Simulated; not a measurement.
**B$_{16}$HN$_{16}$O$_{2}$: nudged elastic band (part 1 of 3)**

System: B$_{16}$HN$_{16}$O$_{2}$ (slab, 35 atoms in the cell).
Method: DFT PBE-D3(BJ), scalar-relativistic, plane waves, PAW, spin-polarised.

It belongs to a series of runs on one base structure; here: band between the two ends.

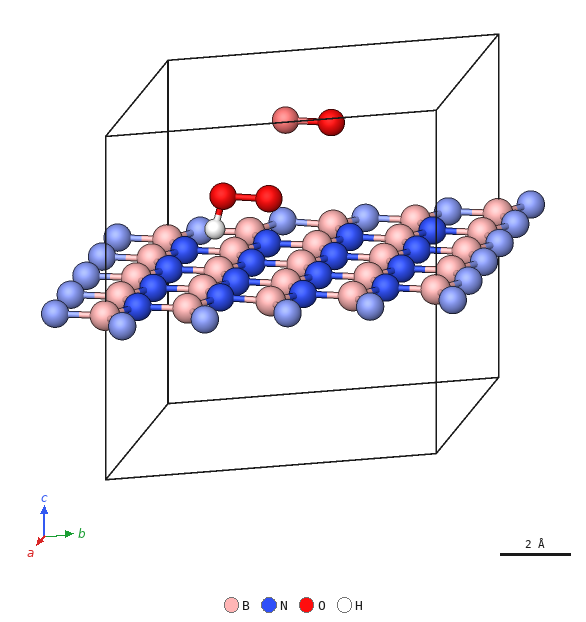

**Figure 1.** The starting structure (ball-and-stick view of the cell of the calculation, with the vacuum cut short, seen slightly off an axis; neighbours outside the cell are drawn fainter). Near neighbours in the crystal (not all of them lie inside the picture): B has 3 N at 1.44 to 1.46 Å; N has 3 B at 1.44 to 1.46 Å; O has 1 O at 1.34 Å; O has 1 H at 1.00 Å and 1 O at 1.34 Å; H has 1 O at 1.00 Å.

### The input
```yaml
crystal:
  lattice:
    - [10.04, 0.0, 0.0]
    - [-5.02, 8.694895, 0.0]
    - [0.0, 0.0, 12.0]
  atoms:
    - { symbol: B, position: [-0.00902197, -0.00348644, 0.07556166] }
    - { symbol: "N", position: [0.15752814, 0.08004549, 0.07541138] }
    - { symbol: B, position: [-0.0085685, 0.24632497, 0.07760453] }
    - { symbol: "N", position: [0.15753295, 0.33004767, 0.07606469] }
    - { symbol: B, position: [-0.00850406, 0.49794291, 0.07924329] }
    - { symbol: "N", position: [0.1576509, 0.58014208, 0.07535892] }
    - { symbol: B, position: [-0.00908148, 0.74675859, 0.07545443] }
    - { symbol: "N", position: [0.15751829, 0.83004607, 0.07535707] }
    - { symbol: B, position: [0.24078017, -0.00342238, 0.07535191] }
    - { symbol: "N", position: [0.40750152, 0.08004485, 0.07519163] }
    - { symbol: B, position: [0.24095851, 0.24663215, 0.07545953] }
    - { symbol: "N", position: [0.40750887, 0.330043, 0.0751933] }
    - { symbol: B, position: [0.24094977, 0.49697725, 0.07570874] }
    - { symbol: "N", position: [0.40752637, 0.58006619, 0.07520485] }
    - { symbol: B, position: [0.24082845, 0.7467442, 0.07527085] }
    - { symbol: "N", position: [0.40751697, 0.83006137, 0.07507111] }
    - { symbol: B, position: [0.49051146, -0.00349698, 0.07527543] }
    - { symbol: "N", position: [0.65746988, 0.08003054, 0.07592925] }
    - { symbol: B, position: [0.49063468, 0.24662625, 0.07525928] }
    - { symbol: "N", position: [0.65748676, 0.33004886, 0.07574288] }
    - { symbol: B, position: [0.4908736, 0.49676518, 0.0752548] }
    - { symbol: "N", position: [0.6575313, 0.58006653, 0.075249] }
    - { symbol: B, position: [0.49079564, 0.7467092, 0.07524783] }
    - { symbol: "N", position: [0.65753814, 0.83008245, 0.07539507] }
    - { symbol: B, position: [0.74074574, -0.00350974, 0.07585741] }
    - { symbol: "N", position: [0.90755119, 0.08004053, 0.0762532] }
    - { symbol: B, position: [0.73984362, 0.24630188, 0.07732872] }
    - { symbol: "N", position: [0.90740932, 0.32989415, 0.08350329] }
    - { symbol: B, position: [0.74101054, 0.49697789, 0.0757037] }
    - { symbol: "N", position: [0.90749033, 0.58013131, 0.07562546] }
    - { symbol: B, position: [0.7409054, 0.74671156, 0.07536466] }
    - { symbol: "N", position: [0.90753532, 0.83006194, 0.07531061] }
    - { symbol: O, position: [0.98947898, 0.49192793, 0.32921133], spin: 0.41 }
    - { symbol: O, position: [0.90926943, 0.3383997, 0.3300851], spin: 0.13 }
    - { symbol: H, position: [0.89490938, 0.31078018, 0.24906068] }
magnetization:
  spin_polarized: true
basis:
  ecutwfc: 420.0
kpoints:
  mp_grid: { grid: [1, 1, 1] }
hamiltonian:
  xc: pbe
  dispersion: d3bj
scf:
  occupations: { method: gaussian, width: 0.05 }
  lower_state_search: "off"
neb:
  images: 3
  f_tol: 0.05
  initial_path: linear
  max_iterations: 80
  optimiser: lbfgs
  final_atoms:
    - { symbol: B, position: [-0.00908148, -0.00324141, 0.07545443] }
    - { symbol: "N", position: [0.15751829, 0.08004607, 0.07535707] }
    - { symbol: B, position: [-0.00902197, 0.24651356, 0.07556166] }
    - { symbol: "N", position: [0.15752814, 0.33004549, 0.07541138] }
    - { symbol: B, position: [-0.0085685, 0.49632497, 0.07760453] }
    - { symbol: "N", position: [0.15753295, 0.58004767, 0.07606469] }
    - { symbol: B, position: [-0.00850406, 0.74794291, 0.07924329] }
    - { symbol: "N", position: [0.1576509, 0.83014208, 0.07535892] }
    - { symbol: B, position: [0.24082845, -0.0032558, 0.07527085] }
    - { symbol: "N", position: [0.40751697, 0.08006137, 0.07507111] }
    - { symbol: B, position: [0.24078017, 0.24657762, 0.07535191] }
    - { symbol: "N", position: [0.40750152, 0.33004485, 0.07519163] }
    - { symbol: B, position: [0.24095851, 0.49663215, 0.07545953] }
    - { symbol: "N", position: [0.40750887, 0.580043, 0.0751933] }
    - { symbol: B, position: [0.24094977, 0.74697725, 0.07570874] }
    - { symbol: "N", position: [0.40752637, 0.83006619, 0.07520485] }
    - { symbol: B, position: [0.49079564, -0.0032908, 0.07524783] }
    - { symbol: "N", position: [0.65753814, 0.08008245, 0.07539507] }
    - { symbol: B, position: [0.49051146, 0.24650302, 0.07527543] }
    - { symbol: "N", position: [0.65746988, 0.33003054, 0.07592925] }
    - { symbol: B, position: [0.49063468, 0.49662625, 0.07525928] }
    - { symbol: "N", position: [0.65748676, 0.58004886, 0.07574288] }
    - { symbol: B, position: [0.4908736, 0.74676518, 0.0752548] }
    - { symbol: "N", position: [0.6575313, 0.83006653, 0.075249] }
    - { symbol: B, position: [0.7409054, -0.00328844, 0.07536466] }
    - { symbol: "N", position: [0.90753532, 0.08006194, 0.07531061] }
    - { symbol: B, position: [0.74074574, 0.24649026, 0.07585741] }
    - { symbol: "N", position: [0.90755119, 0.33004053, 0.0762532] }
    - { symbol: B, position: [0.73984362, 0.49630188, 0.07732872] }
    - { symbol: "N", position: [0.90740932, 0.57989415, 0.08350329] }
    - { symbol: B, position: [0.74101054, 0.74697789, 0.0757037] }
    - { symbol: "N", position: [0.90749033, 0.83013131, 0.07562546] }
    - { symbol: O, position: [0.98947898, 0.74192793, 0.32921133] }
    - { symbol: O, position: [0.90926943, 0.5883997, 0.3300851] }
    - { symbol: H, position: [0.89490938, 0.56078018, 0.24906068] }
  order_check: true
```

Hardware: 2 threads of Intel Xeon (Emerald Rapids), 16 GiB of memory available, shared host.

Command:
```bash
dft run input.yaml --threads 2 --pin off --max-ram 5120MiB --backend cpu --events-out ev --progress --plain --runs-dir out
```

### Output
```
Warning: neb: disabling space-group detection — the band's intermediate images generally break the endpoint symmetry, so no spatial operation reduces the k-mesh or symmetrises the density, except that a semilocal band can use its path's symmetry ahead of convergence; time reversal is kept, so that k and −k are solved as one point where they differ and the mesh holds both, and exact exchange and, on two spinor components, a DFT+U term hold to it where the run has them: on two components no moment then forms, and a state that bears one, which a typed moment (crystal.atoms[].spin; refused beside efield: under a hybrid functional) reaches, can lie lower, under hf by electronvolts; crystal.symmetry.detect: false (a key that needs symmetry detection or time reversal refuses this as the deck is read) with time_reversal: false beside it drops time reversal too
Engine: dft, x86_64-unknown-linux-gnu
Pseudopotentials: kind: paw
Pseudopotential: B, paw, valence charge 3, recommended cutoff 420 eV (normal), B.paw
Pseudopotential: N, paw, valence charge 5, recommended cutoff 420 eV (normal), N.paw
Pseudopotential: O, paw, valence charge 6, recommended cutoff 420 eV (normal), O.paw
Pseudopotential: H, paw, valence charge 1, recommended cutoff 420 eV (normal), H.paw
Functional definition: PBE
  parameter kappa = 0.804
  parameter beta = 0.06672455060314922
  exchange = pbe_x(kappa = kappa, mu = beta*pi^2/3)
  correlation = pbe_c(beta = beta)
parallel-image band execution: 2 concurrent image workers
NEB image 0
Crystal: 35 atoms, lattice volume = 1047.561 Å³
Basis set: ecut = 420 eV, 20465 PW (Γ), exchange–correlation on 144×144×162 points (8 copies of the dense FFT grid, shifted against one another)
Bands: 106, of which v1, the nominal top of the filled ones, is band 71 counted from 1 (70 counted from 0)
Symmetry: 1 space group operations
k-points: 1
Non-local potential: B, projectors of the file, l = 0: 2, l = 1: 2, l = 2: 1
Non-local potential: N, projectors of the file, l = 0: 2, l = 1: 2, l = 2: 1
Non-local potential: O, projectors of the file, l = 0: 2, l = 1: 2, l = 2: 1
Non-local potential: H, projectors of the file, l = 0: 2, l = 1: 1
PAW form: soft (Blöchl's): semilocal exchange-correlation on the pseudo side does not see the compensation charge
PAW one-centre angular grid: B, 110 points (default); XC on 64 Gauss nodes
PAW one-centre angular grid: N, 110 points (default); XC on 64 Gauss nodes
PAW one-centre angular grid: O, 110 points (default); XC on 64 Gauss nodes
PAW one-centre angular grid: H, 110 points (default); XC on 64 Gauss nodes
Starting moments: Σ|m| = 0.54 μB on 2 of 35 sites
Initial wavefunctions: pseudopotential atomic-orbital guess
Functional: x = pbe(κ = 0.804, μ = 0.2195149727645171), c = pbe(β = 0.06672455060314922)
SCF iter   1: F=—  HF=-9856.796325 eV  |F-HF|=—  |Δ(HF+E_count)|=         —  Δρ=4.60e-2 (↑4.60e-2 ↓4.54e-2)  dr2=8.49e1  dr2_m=5.27e-1  M=1.000 μB ∫|m|=1.078 μB  β_m=1.00  ethr=3.10e-3  ⟨swp⟩=8.0  Hψ=1083  notcnv=0  defer=18
preconditioner: auto → Resta (q_TF=auto, 1.953 Å⁻¹)  ε∞=1.7  [insulator: Δε(μ)=0.462 eV  Ē_g=16.481 eV  σ=0.050 eV  W_gap=1.00  n_scr=120 (ndim 8)  ℏωp=13.5 eV  f_vac=0.609  D(μ)=0.00/eV (n_scr^D=0)  ε∞_Penn≈1.7  vacuum switching on, ρ_ref=2.0e-2 e/Å³]
spin=Collinear: Resta preconditioning applied to the charge; magnetization (m = ρ↑ − ρ↓) channel mixes plain (no charge-response kernel on spin).
SCF iter   2: F=—  HF=-9833.724284 eV  |F-HF|=—  |Δ(HF+E_count)|=    2.31e1  Δρ=2.17e-2 (↑2.17e-2 ↓2.16e-2)  dr2=1.82e1  dr2_m=1.13e-2  M=1.000 μB ∫|m|=1.065 μB  β_m=1.00  ethr=3.10e-3  ⟨swp⟩=4.0  Hψ=538  notcnv=0  defer=52
SCF iter   3: F=—  HF=-9827.964709 eV  |F-HF|=—  |Δ(HF+E_count)|=    5.76e0  Δρ=1.11e-2 (↑1.11e-2 ↓1.10e-2)  dr2=3.02e0  dr2_m=6.00e-4  M=1.000 μB ∫|m|=1.060 μB  β_m=1.00  ethr=3.10e-3  ⟨swp⟩=2.5  Hψ=390  notcnv=0  defer=63
SCF iter   4: F=—  HF=-9827.045350 eV  |F-HF|=—  |Δ(HF+E_count)|=   9.19e-1  Δρ=1.89e-3 (↑1.81e-3 ↓1.89e-3)  dr2=7.32e-2  dr2_m=3.40e-4  M=1.000 μB ∫|m|=1.058 μB  β_m=0.30  ethr=2.14e-3  ⟨swp⟩=3.5  Hψ=399  notcnv=0  defer=62
SCF iter   5: F=—  HF=-9827.072134 eV  |F-HF|=—  |Δ(HF+E_count)|=   2.68e-2  Δρ=1.20e-3 (↑1.19e-3 ↓1.20e-3)  dr2=2.85e-2  dr2_m=2.48e-5  M=1.000 μB ∫|m|=1.059 μB  β_m=1.00  ethr=5.19e-5  ⟨swp⟩=2.0  Hψ=312  notcnv=0  defer=62
SCF iter   6: F=—  HF=-9827.089118 eV  |F-HF|=—  |Δ(HF+E_count)|=   1.70e-2  Δρ=2.52e-4 (↑2.52e-4 ↓2.47e-4)  dr2=1.46e-3  dr2_m=1.27e-5  M=1.000 μB ∫|m|=1.059 μB  β_m=1.00  ethr=2.02e-5  ⟨swp⟩=2.0  Hψ=267  notcnv=0  defer=62
SCF iter   7: F=—  HF=-9827.094380 eV  |F-HF|=—  |Δ(HF+E_count)|=   5.26e-3  Δρ=1.11e-4 (↑1.11e-4 ↓9.72e-5)  dr2=2.08e-4  dr2_m=3.86e-6  M=1.000 μB ∫|m|=1.059 μB  β_m=1.00  ethr=1.04e-6  ⟨swp⟩=2.0  Hψ=291  notcnv=0  defer=62
SCF iter   8: F=—  HF=-9827.096891 eV  |F-HF|=—  |Δ(HF+E_count)|=   2.51e-3  Δρ=3.99e-5 (↑3.99e-5 ↓3.96e-5)  dr2=2.56e-5  dr2_m=9.98e-7  M=1.000 μB ∫|m|=1.059 μB  β_m=0.30  ethr=1.47e-7  ⟨swp⟩=2.0  Hψ=292  notcnv=0  defer=62
Mixer restart at iter 8: flushing history
spin-set hold released at iteration 8 (site moments contracting): the magnetisation degrees of freedom join the quasi-Newton model from the next iteration; the mixer history was flushed
SCF iter   9: F=—  HF=-9827.098323 eV  |F-HF|=—  |Δ(HF+E_count)|=   1.43e-3  Δρ=3.16e-5 (↑3.16e-5 ↓3.07e-5)  dr2=1.32e-5  dr2_m=2.08e-6  M=1.000 μB ∫|m|=1.059 μB  β_m=0.65  ethr=1.81e-8  ⟨swp⟩=2.5  Hψ=357  notcnv=0  defer=62
SCF iter  10: F=—  HF=-9827.099610 eV  |F-HF|=—  |Δ(HF+E_count)|=   1.29e-3  Δρ=3.54e-5 (↑2.78e-5 ↓3.54e-5)  dr2=3.24e-5  dr2_m=8.39e-7  M=1.000 μB ∫|m|=1.059 μB  β_m=0.52  ethr=9.38e-9  ⟨swp⟩=3.0  Hψ=416  notcnv=0  defer=62
SCF iter  11: F=—  HF=-9827.099709 eV  |F-HF|=—  |Δ(HF+E_count)|=   9.96e-5  Δρ=1.52e-5 (↑7.84e-6 ↓1.52e-5)  dr2=2.07e-6  dr2_m=9.56e-7  M=1.000 μB ∫|m|=1.059 μB  β_m=0.56  ethr=9.38e-9  ⟨swp⟩=3.0  Hψ=341  notcnv=0  defer=62
SCF iter  12: F=—  HF=-9827.099709 eV  |F-HF|=—  |Δ(HF+E_count)|=   1.13e-7  Δρ=5.18e-6 (↑5.18e-6 ↓3.79e-6)  dr2=1.07e-7  dr2_m=1.63e-7  M=1.000 μB ∫|m|=1.059 μB  β_m=0.63  ethr=1.47e-9  ⟨swp⟩=2.0  Hψ=291  notcnv=0  defer=62
iter 13 did not close the SCF: its close was put off for a magnetic moment that had not settled (scf_convergence_deferred on its scf_iter line)
SCF iter  13: F=-9827.099709 eV  HF=-9827.099709 eV  |F-HF|=4.97e-9  |Δ(HF+E_count)|=   1.08e-7  Δρ=1.10e-6 (↑8.96e-7 ↓1.10e-6)  dr2=1.15e-8  dr2_m=7.07e-9  M=1.000 μB ∫|m|=1.059 μB  β_m=0.63  ethr=7.09e-11  ⟨swp⟩=4.0  Hψ=622  notcnv=0
SCF iter  14: F=-9827.099709 eV  HF=-9827.099710 eV  |F-HF|=1.55e-9  |Δ(HF+E_count)|=   2.83e-9  Δρ=3.72e-7 (↑2.57e-7 ↓3.72e-7)  dr2=2.02e-9  dr2_m=5.06e-10  M=1.000 μB ∫|m|=1.059 μB  ethr=8.18e-12  ⟨swp⟩=2.0  Hψ=513  notcnv=0
SCF 1 converged in 14 iterations: F = -9827.099709 eV  dr2 = 2.02e-9
  greatest PAW one-centre occupation: 0.882 electrons in one spin orbital (limit 2), on the O atom at site 32 (counted from 0), in its partial waves of l = 0
NSCF: frozen V_eff on 1 k-points
NEB image 4
SCF iter   1: F=—  HF=-9856.796246 eV  |F-HF|=—  |Δ(HF+E_count)|=         —  Δρ=4.60e-2 (↑4.60e-2 ↓4.54e-2)  dr2=8.49e1  dr2_m=5.27e-1  M=1.000 μB ∫|m|=1.077 μB  β_m=1.00  ethr=3.10e-3  ⟨swp⟩=7.5  Hψ=1070  notcnv=0  defer=26
preconditioner: auto → Resta (q_TF=auto, 1.953 Å⁻¹)  ε∞=1.7  [insulator: Δε(μ)=0.462 eV  Ē_g=16.482 eV  σ=0.050 eV  W_gap=1.00  n_scr=120 (ndim 8)  ℏωp=13.5 eV  f_vac=0.609  D(μ)=0.00/eV (n_scr^D=0)  ε∞_Penn≈1.7  vacuum switching on, ρ_ref=2.0e-2 e/Å³]
spin=Collinear: Resta preconditioning applied to the charge; magnetization (m = ρ↑ − ρ↓) channel mixes plain (no charge-response kernel on spin).
SCF iter   2: F=—  HF=-9833.723877 eV  |F-HF|=—  |Δ(HF+E_count)|=    2.31e1  Δρ=2.17e-2 (↑2.17e-2 ↓2.16e-2)  dr2=1.82e1  dr2_m=1.13e-2  M=1.000 μB ∫|m|=1.065 μB  β_m=1.00  ethr=3.10e-3  ⟨swp⟩=4.0  Hψ=538  notcnv=0  defer=52
SCF iter   3: F=—  HF=-9827.964521 eV  |F-HF|=—  |Δ(HF+E_count)|=    5.76e0  Δρ=1.11e-2 (↑1.11e-2 ↓1.10e-2)  dr2=3.02e0  dr2_m=6.00e-4  M=1.000 μB ∫|m|=1.059 μB  β_m=1.00  ethr=3.10e-3  ⟨swp⟩=2.5  Hψ=390  notcnv=0  defer=63
[...]
Mixer restart at iter 8: flushing history
spin-set hold released at iteration 8 (site moments contracting): the magnetisation degrees of freedom join the quasi-Newton model from the next iteration; the mixer history was flushed
NSCF: frozen V_eff on 1 k-points
NEB end point (image 0): max|allowed force component| = 1.732e-2 eV/Å (the criterion of neb.relax_end_points is 1.000e-2)
NEB end point (image 4): max|allowed force component| = 1.732e-2 eV/Å (the criterion of neb.relax_end_points is 1.000e-2)
NEB image 1
preconditioner: auto → Resta (q_TF=auto, 1.953 Å⁻¹)  ε∞=1.7  [insulator: Δε(μ)=0.462 eV  Ē_g=16.478 eV  σ=0.050 eV  W_gap=1.00  n_scr=120 (ndim 8)  ℏωp=13.5 eV  f_vac=0.609  D(μ)=0.00/eV (n_scr^D=0)  ε∞_Penn≈1.7  vacuum switching on, ρ_ref=2.0e-2 e/Å³]
spin=Collinear: Resta preconditioning applied to the charge; magnetization (m = ρ↑ − ρ↓) channel mixes plain (no charge-response kernel on spin).
Mixer restart at iter 8: flushing history
spin-set hold released at iteration 8 (site moments contracting): the magnetisation degrees of freedom join the quasi-Newton model from the next iteration; the mixer history was flushed
NEB image 2
preconditioner: auto → Resta (q_TF=auto, 1.953 Å⁻¹)  ε∞=1.7  [insulator: Δε(μ)=0.462 eV  Ē_g=16.474 eV  σ=0.050 eV  W_gap=1.00  n_scr=120 (ndim 8)  ℏωp=13.5 eV  f_vac=0.609  D(μ)=0.00/eV (n_scr^D=0)  ε∞_Penn≈1.7  vacuum switching on, ρ_ref=2.0e-2 e/Å³]
spin=Collinear: Resta preconditioning applied to the charge; magnetization (m = ρ↑ − ρ↓) channel mixes plain (no charge-response kernel on spin).
Mixer restart at iter 8: flushing history
spin-set hold released at iteration 8 (site moments contracting): the magnetisation degrees of freedom join the quasi-Newton model from the next iteration; the mixer history was flushed
NEB image 3
spin=Collinear: Resta preconditioning applied to the charge; magnetization (m = ρ↑ − ρ↓) channel mixes plain (no charge-response kernel on spin).
Mixer restart at iter 8: flushing history
spin-set hold released at iteration 8 (site moments contracting): the magnetisation degrees of freedom join the quasi-Newton model from the next iteration; the mixer history was flushed
NEB iter   1: max|band force component| = 3.626e-1 eV/Å  barrier→ = 0.1019 eV  barrier← = 0.1019 eV  CI = image 2  Δτ_max = 0.0055 Å  (70 SCF iters)
  M     (μB):  +1.0000  +1.0000  +1.0000  +1.0000  +1.0000
  M_abs (μB):   1.0610   1.0597   1.0597   1.0612   1.0610
```

Time and hardware: the PBE-D3(BJ) path search behind this (35 atoms in its input) needed 12 min on 2 threads of Intel Xeon Platinum 8559C (Emerald Rapids). The machine was shared, so the time is rough. The program was a development build.
